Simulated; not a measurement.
Input of the run:

```
crystal:
  lattice:
    - [4.2705743894, 0.0, 0.0]
    - [-2.1352871947, 3.69842591, 0.0]
    - [0.0, 0.0, 9.2688001641]
  atoms:
    - { symbol: Mg, position: [0.0, 0.0, 0.0] }
    - { symbol: Be, position: [0.3333333333, 0.6666666667, 0.5] }
    - { symbol: Be, position: [0.6666666667, 0.3333333333, 0.5] }
    - { symbol: Se, position: [0.0, 0.0, 0.5] }
    - { symbol: S, position: [0.0, 0.0, 0.7581541166] }
    - { symbol: S, position: [0.0, 0.0, 0.2418458834] }
basis:
  ecutwfc: 420
kpoints:
  mp_grid: { grid: [12, 12, 4] }
  band_path:
    path:
      - [[0.0, 0.0, 0.0], [0.5, 0.0, 0.0], [0.33333333, 0.33333333, 0.0], [0.0, 0.0, 0.0], [0.0, 0.0, 0.5], [0.5, 0.0, 0.5], [0.33333333, 0.33333333, 0.5], [0.0, 0.0, 0.5]]
      - [[0.5, 0.0, 0.5], [0.5, 0.0, 0.0]]
      - [[0.33333333, 0.33333333, 0.5], [0.33333333, 0.33333333, 0.0]]
    npoints: 14
hamiltonian:
  xc: pbe
scf:
  occupations: { method: gaussian, width: 0.1 }
  n_extra_bands: 15
output:
  forces: true
  stress: true
  eigenvalues: true
  populations: true
  dos: { projected: true, de: 0.02, nscf_kmesh: { grid: [15, 15, 5] } }
  bader: true
  write_density: true
  write_potential: true
  elf: true
  volumetric_format: npy
```

Run as:
```bash
dft run input.yaml --threads 1 --pin off --max-ram 2560MiB --backend cpu --events-out ev --progress --plain --runs-dir out
```

What does the calculation give for the electronic structure? The path is Γ–M–K–Γ–A–L–H–A|L–M|H–K.

A metal: 4 bands cross the Fermi level along this path. Bands cross the Fermi level on Γ–M, M–K, K–Γ, Γ–A, A–L, L–H and H–A, and not on L–M and H–K. At Γ the nearest levels lie 0.29 eV below and 1.13 eV above the Fermi level.

The structure is an invented one, so it need not be a known or stable phase.

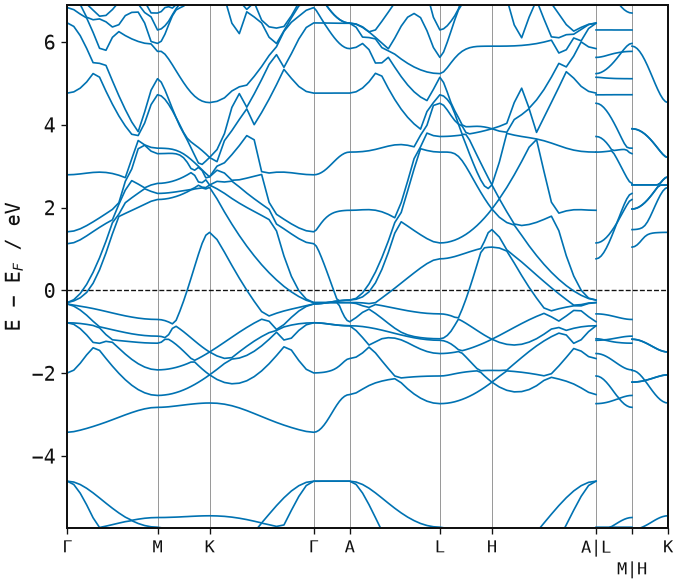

Band structure. Energies are counted from the Fermi level.

The PBE single point behind this (6 atoms in its input) took 1.9 min of wall time on one thread of Intel Xeon at 2.7 GHz, with a peak memory of 0.7 GiB. The host was shared, so the time is rough. The program was a development build.
